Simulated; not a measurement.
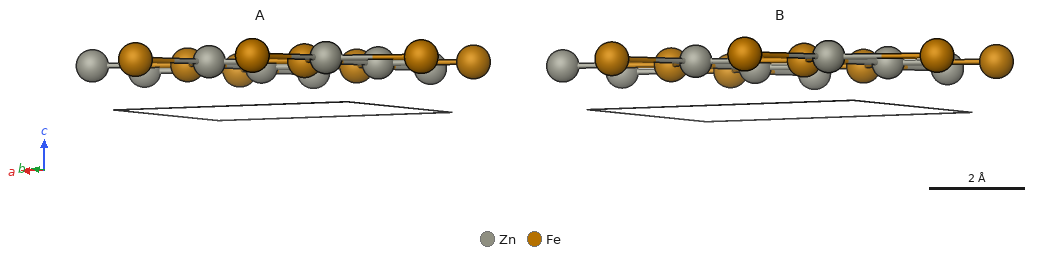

Two geometries of a free-standing layer of ZnFe (a generated structure, set up in P-6m2) (coarse preliminary run), drawn at one scale. One is the start of a relaxation, the other its converged end. A ball-and-stick model of the 2 × 2 repeat of the cell, outlined in the plane, without the vacuum, seen from a free direction.

Level of theory: DFT PBE, scalar-relativistic, plane waves, PAW. (plane-wave cutoff 420 eV; k-point mesh 6 × 6 × 1; occupations gaussian; smearing width 0.1 eV; collinear spin; cell and atoms relaxed; force threshold 0.04 eV/Å; at most 70 steps)

Question: Which one is relaxed?

Answer: Structure B is the relaxed one. After 5 accepted moves (7 points after the start) the energy has fallen by 436 meV per atom. All forces vanish by symmetry, so only the cell relaxes. The SCF was repeated twice at an unchanged geometry on a basis and grid sized afresh for the cell, which shifted the energy by 18.4 meV per atom at most. No atom moves by more than 0.005 Å relative to the cell and the layer's centre. In the plane the drawn cell goes a 7.311 → 8.319 Å (+13.8 %), b 7.311 → 8.319 Å (+13.8 %). Some distances before and after: Fe–Zn 2.111 → 2.401 Å. The program noted that it reset the height of the cell.

The PBE cell relaxation behind this (2 atoms in its input) took 2.7 min on one thread of Intel Xeon at 2.7 GHz, with a peak memory of 0.59 GiB. Command: `dft run input.yaml --threads 1 --pin off --max-ram 2560MiB --backend cpu --events-out ev --progress --plain --runs-dir out`. The host was shared, so the time is rough. The program was a development build.
